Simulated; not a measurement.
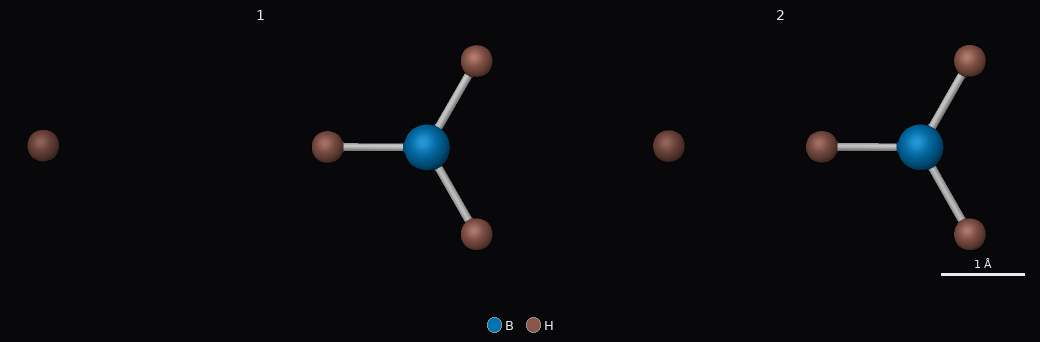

Two geometries of BH₄ (multiplicity 2), drawn at one scale. One is the start of a relaxation, the other its converged end. Style: ball-and-stick. Shown face on.

The calculation used UKS BLYP/def2-SVP. (collinear spin; force threshold 0.03 eV/Å; at most 50 steps)

Question: Which geometry has the lower energy?

Answer: Structure 1 is the relaxed one. The run was meant to prepare an end point of a later path (reaction) calculation, from a guessed geometry; whether the relaxed structure still is that end point isn't judged here. Over 10 geometry steps the energy falls by 0.037 eV. The largest force component goes from 0.38 to 0.0049 eV/Å. The forces were under the threshold at step 5 (counted from 0), but the run went on from there. The largest move after the best rigid fit is that of an H atom, 1.29 Å. Largest moves by element: H 1.29 Å, B 0.32 Å. Some distances before and after: B–H 1.203 → 1.211 Å.

Cost: the BLYP/def2-SVP relaxation behind this (5 atoms in its input) took 5.6 s of wall time on one thread of Arm Neoverse V2, with a peak memory of 0.09 GiB. The host was shared with other jobs. The program was a development build.
